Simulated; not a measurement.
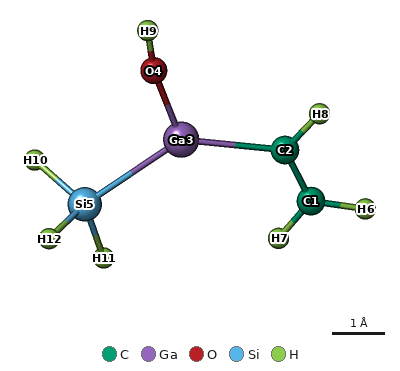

C$_{2}$H$_{7}$GaOSi, before the relaxation. The picture is a ball-and-stick view, seen at a tilt.

The start comes from GFN2-xTB.

Computed with RKS PBE0-D4/def2-TZVP.

Input
```yaml
crystal:
  periodic: [false, false, false]
  atoms:
    - {symbol: C, position_ang: [-2.334460, -0.549620, -0.558330]}
    - {symbol: C, position_ang: [-1.740970, -0.216550, 0.581600]}
    - {symbol: Ga, position_ang: [0.275730, 0.164830, 0.629530]}
    - {symbol: O, position_ang: [0.929010, 0.563720, 2.172860]}
    - {symbol: Si, position_ang: [2.014480, 0.198130, -1.035850]}
    - {symbol: H, position_ang: [-3.394590, -0.761490, -0.638670]}
    - {symbol: H, position_ang: [-1.776060, -0.627520, -1.484500]}
    - {symbol: H, position_ang: [-2.343040, -0.150280, 1.490030]}
    - {symbol: H, position_ang: [1.119610, 0.759270, 3.084100]}
    - {symbol: H, position_ang: [3.170710, -0.615950, -0.618870]}
    - {symbol: H, position_ang: [1.575300, -0.331610, -2.339210]}
    - {symbol: H, position_ang: [2.504280, 1.567070, -1.282680]}
basis:
  gaussian: {orbitals: def2-TZVP}
hamiltonian: {xc: pbe0, dispersion: d4}
relax: {f_tol: 0.005, max_steps: 150}
```

Command:
```bash
dft run in.yaml --threads 4 --pin off --events-out ev --progress --plain --max-ram 10444MiB
```

**Where does the relaxation end?**

The energy falls by 10.8 kcal/mol in 25 accepted moves (26 points after the start). The largest force component goes from 1.6 to 0.0016 eV/Å. The line search rejected the trial step at point 8 of the run, counted from 0. The forces were under the threshold at step 15 (counted from 0), but the run went on from there. The atom that moves furthest after the best rigid fit is H9 (0.69 Å). By element the largest moves are H 0.69 Å, O 0.22 Å, C 0.21 Å, Ga 0.13 Å, Si 0.11 Å. Among the contacts that change: C2–Ga3 2.053 → 1.953 Å, Ga3–O4 1.723 → 1.796 Å, Si5–H10 1.474 → 1.488 Å, O4–H9 0.951 → 0.959 Å. Among the angles between lasting bonds that change: Ga3–O4–H9 169.0° → 114.4°, C2–Ga3–Si5 134.1° → 127.0°, O4–Ga3–Si5 110.0° → 114.2°. The run took 66 s on 4 threads of INTEL XEON PLATINUM 8581C @ 2.30GHz (shared host).

Final geometry:

```xyz
12

C    -2.1247   -0.5382   -0.5257
C    -1.5566   -0.1896    0.6281
Ga    0.3523    0.2161    0.7159
O     1.0648    0.6802    2.2974
Si    1.9271    0.1700   -1.0986
H    -3.1843   -0.7707   -0.6105
H    -1.5550   -0.6093   -1.4497
H    -2.1906   -0.1397    1.5126
H     0.4384    0.6995    3.0239
H     3.0161   -0.8058   -0.8221
H     1.2729   -0.2247   -2.3772
H     2.5397    1.5122   -1.2941
```

After the run, drawn alike:

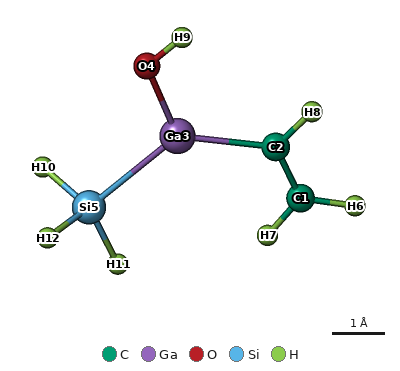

Hardware: 4 threads of Intel Xeon Platinum 8581C. The machine was shared with other jobs. The program was a development build.
